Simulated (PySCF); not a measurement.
# NMR shielding calculation of C₇H₅FO

C₇H₅FO (4-fluorobenzaldehyde), SMILES O=Cc1ccc(F)cc1, computed with GIAO KT3/pcSseg-1 NMR shielding, non-relativistic, gas phase (PySCF 2.14.0).

The geometry comes from this level: GFN2-xTB. Figures and captions count atoms from 1; the log counts them from 0 in places.

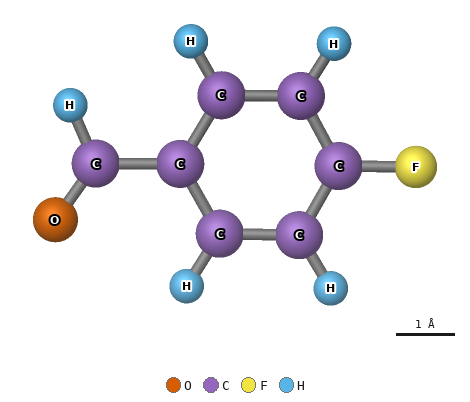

*The structure as given in the input (ball-and-stick view, seen on its broad side).*

### Input file
```
{"job": {"xc": "KT3", "basis": "pcSseg-1", "kind": "nmr", "pop": true}, "charge": 0, "multiplicity": 1}
O      3.074834     0.818655    -0.377931
C      2.350262    -0.115061    -0.149856
C      0.885706    -0.048322    -0.056038
C      0.138692    -1.195755     0.210737
C     -1.237522    -1.127255     0.296986
C     -1.854697     0.100167     0.113513
F     -3.194218     0.169945     0.197615
C     -1.138370     1.256475    -0.152984
C      0.236066     1.174719    -0.236654
H      2.760451    -1.131922     0.011591
H      0.641264    -2.141609     0.350393
H     -1.836581    -2.000487     0.501825
H     -1.660550     2.190252    -0.289145
H      0.833986     2.049725    -0.442218
```

The first line tells a small driver script what to run in PySCF; the rest is the geometry in Å.

Run as:
```bash
OMP_NUM_THREADS=1 python <driver script> task.json out
```

### Log
```
coarse grid: 12880 points
cycle   1  E = -451.1067316346  dE =  1.521e+00  |g| = 1.031e+00  |ddm| = 3.863e+00
cycle   2  E = -448.0388337721  dE =  3.068e+00  |g| = 2.888e+00  |ddm| = 4.113e+00
cycle   3  E = -450.8615294191  dE = -2.823e+00  |g| = 1.204e+00  |ddm| = 3.993e+00
cycle   4  E = -451.2857593135  dE = -4.242e-01  |g| = 3.173e-01  |ddm| = 1.193e+00
cycle   5  E = -451.2760038167  dE =  9.755e-03  |g| = 3.395e-01  |ddm| = 5.305e-01
cycle   6  E = -451.3096281033  dE = -3.362e-02  |g| = 1.153e-01  |ddm| = 4.284e-01
cycle   7  E = -451.3127700267  dE = -3.142e-03  |g| = 3.453e-02  |ddm| = 1.475e-01
cycle   8  E = -451.3130353862  dE = -2.654e-04  |g| = 1.653e-02  |ddm| = 4.643e-02
cycle   9  E = -451.3130997331  dE = -6.435e-05  |g| = 4.585e-03  |ddm| = 1.842e-02
cycle  10  E = -451.3131030549  dE = -3.322e-06  |g| = 2.561e-03  |ddm| = 6.503e-03
final grid: 128128 points
cycle  11  E = -451.3821740077  dE = -2.110e-04  |g| = 2.602e-02  |ddm| = 1.281e-01
cycle  12  E = -451.3817544524  dE =  4.196e-04  |g| = 5.424e-02  |ddm| = 7.800e-02
cycle  13  E = -451.3822640597  dE = -5.096e-04  |g| = 8.871e-03  |ddm| = 6.122e-02
cycle  14  E = -451.3822809970  dE = -1.694e-05  |g| = 1.195e-03  |ddm| = 9.763e-03
cycle  15  E = -451.3822812413  dE = -2.443e-07  |g| = 4.806e-04  |ddm| = 1.825e-03
cycle  16  E = -451.3822812917  dE = -5.033e-08  |g| = 1.776e-04  |ddm| = 6.701e-04
cycle  17  E = -451.3822812990  dE = -7.381e-09  |g| = 6.661e-05  |ddm| = 2.284e-04
cycle  18  E = -451.3822813005  dE = -1.448e-09  |g| = 1.322e-05  |ddm| = 9.937e-05
cycle  19  E = -451.3822813005  dE = -3.922e-11  |g| = 5.569e-06  |ddm| = 1.731e-05
```

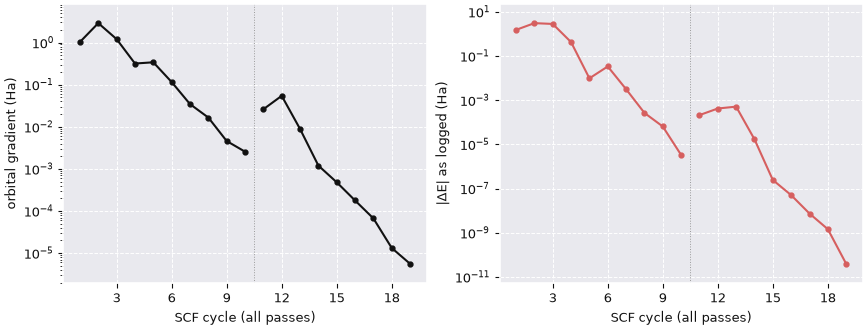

*Convergence of the self-consistent field: orbital gradient and size of the energy change against the SCF cycle. The dotted line marks the change from a coarse to the final integration grid.*

The first 10 cycles use a coarse grid, the final grid takes over at cycle 11, and the field converges after 19 cycles in all.

```
converged SCF energy = -451.3822813005

GIAO shielding tensors (ppm)
atom      isotropic    diamagn.    paramagn.     s11        s22        s33       span
  0 O     -262.100     399.444    -661.543   -795.585   -347.733    357.020   1152.605
  1 C        8.290     243.355    -235.066    -70.576     14.016     81.429    152.005
  2 C       59.231     261.975    -202.745    -16.518     27.163    167.048    183.566
  3 C       55.985     251.608    -195.623    -33.940     31.568    170.328    204.268
  4 C       73.820     255.346    -181.525     -3.267     60.681    164.048    167.315
  5 C       19.526     253.677    -234.151    -55.189     32.517     81.250    136.439
  6 F      254.863     477.230    -222.367    170.689    258.656    335.245    164.557
  7 C       73.363     256.030    -182.668     -3.344     59.582    163.850    167.193
  8 C       60.775     250.651    -189.876    -34.128     35.846    180.607    214.735
  9 H       21.908      28.144      -6.236     19.193     22.302     24.229      5.036
 10 H       24.250      33.077      -8.827     21.791     24.400     26.558      4.767
 11 H       24.587      30.240      -5.653     21.279     25.180     27.300      6.022
 12 H       24.559      30.427      -5.869     21.042     25.274     27.360      6.318
 13 H       23.512      33.119      -9.607     19.567     24.122     26.848      7.281
```

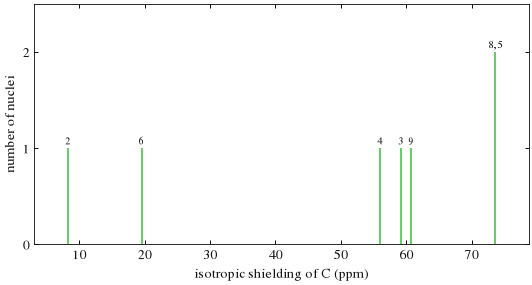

*Isotropic shieldings of the carbon nuclei in this fixed geometry, labelled by atom number; shielding grows to the right, so chemical shift grows to the left.*

The least shielded is C2 (8.3 ppm), the most shielded C5 (73.8 ppm).

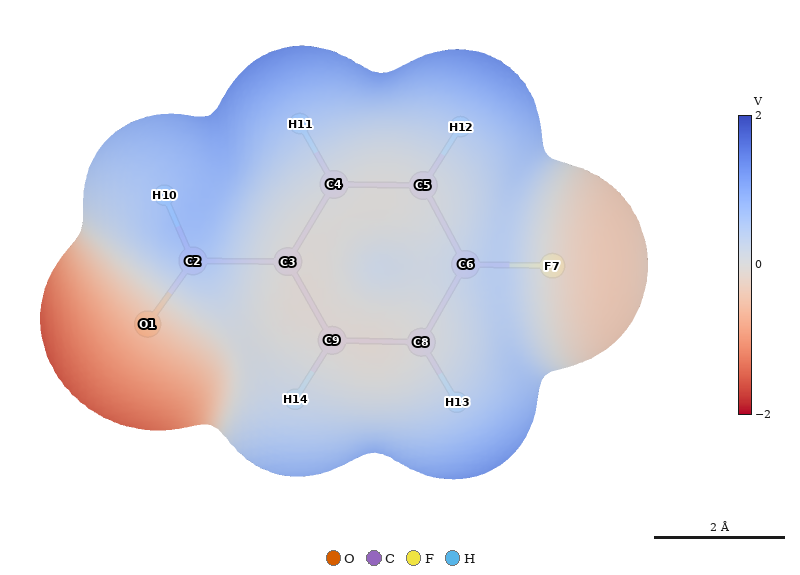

*The molecular electrostatic potential painted on the density surface at 0.002 e/bohr³, seen face on; red is negative and blue positive.*

A positive charge is drawn to the negative regions and a negative charge to the positive ones.

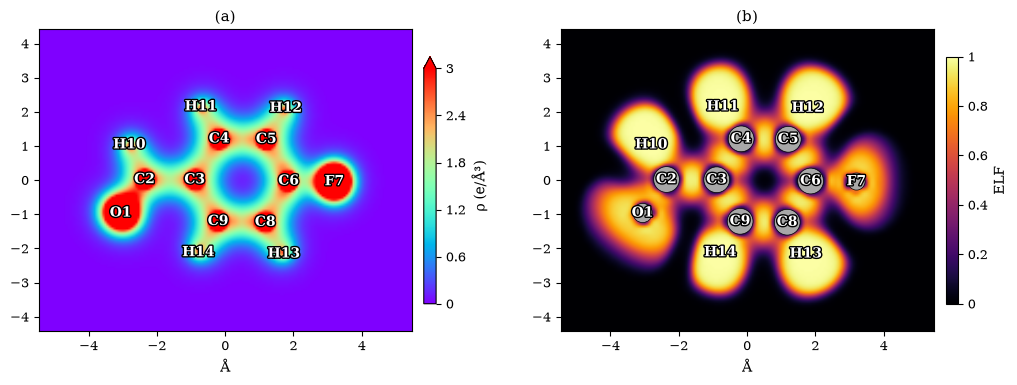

*(a) total electron density; (b) electron localisation function on the molecular plane. Grey discs, where drawn, cover atomic cores.*

The plane passes through O, C, F and H nuclei. C–C (1.38 Å): ρ is about 2.1 e/Å³ halfway; the ELF peaks at about 0.95 between the atoms, as expected for localised, shared-pair bonding.

### Results in brief

| quantity | value |
| --- | --- |
| outcome | converged |
| total energy | −451.382281 hartree |
| HOMO | −6.16 eV |
| LUMO | −2.74 eV |
| dipole moment | 2.22 D |
| isotropic shielding, O | −262.1 ppm |
| isotropic shielding, C | 8.3 to 73.8 ppm |
| isotropic shielding, F | 254.9 ppm |
| isotropic shielding, H | 21.9 to 24.6 ppm |
| hardware | 1 CPU thread, shared host |
| wall time | 41 s |
| peak memory | 0.7 GiB |

Hardware: one thread of Intel Xeon Platinum 8488C. The machine was shared with other jobs.
